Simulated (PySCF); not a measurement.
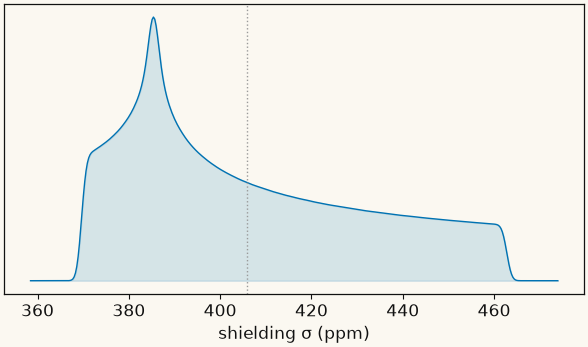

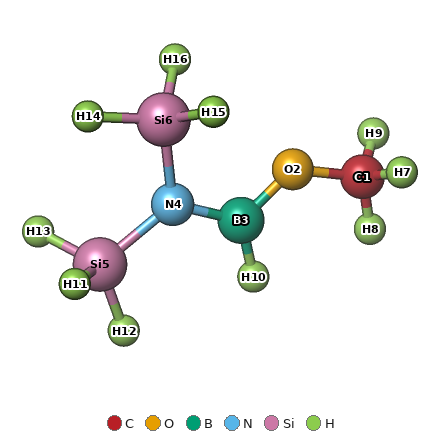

Static powder pattern (²⁹Si) from GIAO shielding tensors of CH₁₀BNOSi₂, SMILES COBN([SiH3])[SiH3], PBE0/pcSseg-1 (IEF-PCM acetone) with PySCF 2.14.0, at a PBE0-D3(BJ)/def2-SVP geometry (no frequency check); absolute shielding, one fixed geometry of the isolated molecule without any motion, no dipolar terms. The dotted line is the isotropic value; skew is 3(σiso − σ22)/span.

Question: The pattern belongs to Si6. Give the principal values, span and skew.

Answer: Si6: σ11, σ22, σ33 = 370, 385, 463 ppm, isotropic 406, span 93 ppm, skew 0.66.

Note: one conformer of a flexible molecule.

The PBE0/pcSseg-1 NMR shielding run behind this (16 atoms in its input) took 27 s on one thread of AMD EPYC 7R43, with a peak memory of 0.91 GiB. The host was shared with other jobs, which can slow a run.
